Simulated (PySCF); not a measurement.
C$_{2}$H$_{7}$ClSi$_{2}$ (SMILES [SiH3]/C=C(\[SiH3])Cl)

```yaml
atoms:
  - { symbol: Si, position_ang: [1.8854, -0.3999, 0.0165] }
  - { symbol: C, position_ang: [0.6506, 1.0175, -0.0686] }
  - { symbol: C, position_ang: [-0.6686, 0.8921, -0.0569] }
  - { symbol: Si, position_ang: [-1.7762, -0.6370, 0.0489] }
  - { symbol: Cl, position_ang: [-1.6604, 2.3366, -0.1576] }
  - { symbol: H, position_ang: [1.7287, -1.2798, -1.1433] }
  - { symbol: H, position_ang: [1.7032, -1.1616, 1.2536] }
  - { symbol: H, position_ang: [3.2248, 0.1941, 0.0014] }
  - { symbol: H, position_ang: [1.0716, 2.0151, -0.1372] }
  - { symbol: H, position_ang: [-2.5501, -0.7000, -1.1914] }
  - { symbol: H, position_ang: [-2.6617, -0.4480, 1.1979] }
  - { symbol: H, position_ang: [-0.9461, -1.8297, 0.2107] }
```

Geometry: GFN2-xTB.

These are results of PySCF, PBE0/pcSseg-1, SCF density, gas phase, non-relativistic, not measurements.

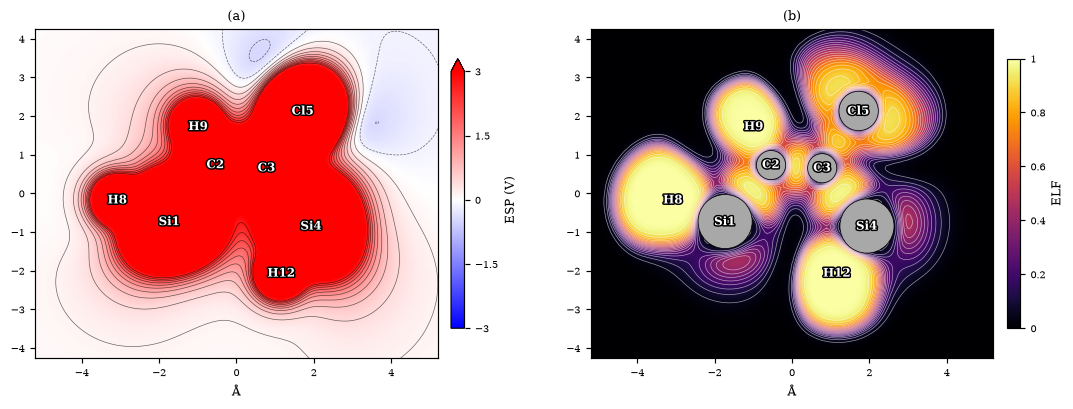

Figure 1. (a) electrostatic potential; (b) ELF on the plane of atoms C2, C3 and Si4. Grey discs cover the atomic cores in the ELF map.

Describe what can be read from this map.

- The section cuts through Si, C, Cl and H sites.
- C–C (1.33 Å): the ELF peaks at about 0.95 between the atoms (a short, multiple covalent bond).
- C–Cl (1.76 Å): the ELF peaks at about 0.90 between the atoms (localised, covalent bonding).
- C–Si (1.88 Å): the ELF peaks at about 0.95 between the atoms, as expected for localised, covalent bonding.
- C–H (1.08 Å): the ELF climbs to about 1 towards the hydrogen, as it does in any bond to H; a covalent bond by its length.
- Si–H (1.46 Å): the ELF climbs to about 1 towards the hydrogen.
- The ELF also peaks beside Cl5, away from the bonds: lone-pair regions.
- In this plane, outside the dense part of the molecule, the potential is most negative (−0.5 V) near Cl5.

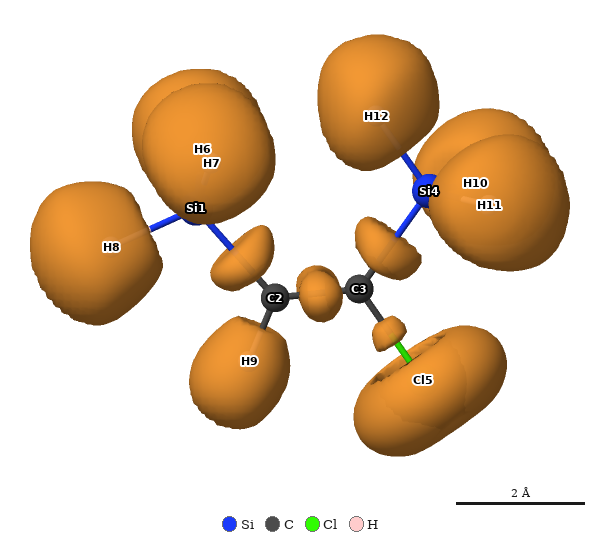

Figure 2. Isosurface of the electron localisation function at 0.8 (orange), seen across its widest extent. Core shells and regions of very low density are left out.

What do the ELF domains correspond to?

The surface consists of one region between bonded C–C atoms (shared pairs), one region between bonded C–Cl atoms (shared pairs), two regions between bonded C–Si atoms (shared pairs), seven regions around hydrogen nuclei and one ring or bowl of non-bonding electrons around Cl.

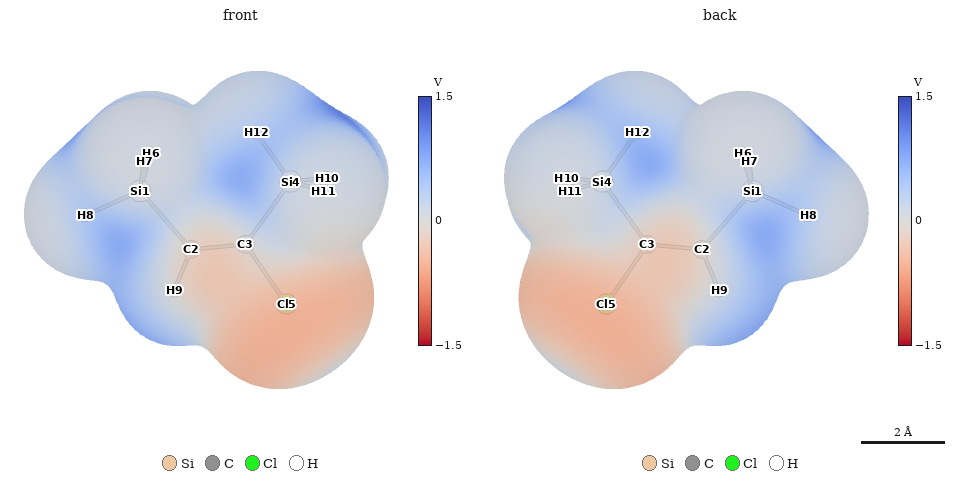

Figure 3. The molecular electrostatic potential painted on the density surface at 0.001 e/bohr³, seen from the front and from behind; red is negative and blue positive.

Describe the electrostatic potential map.

The most negative region (about −0.5 V) lies over Cl5, the most positive (about +1.0 V) over Si4.

The PBE0/pcSseg-1 NMR shielding run behind this (12 atoms in its input) took 62 s on one thread (processor not recorded).
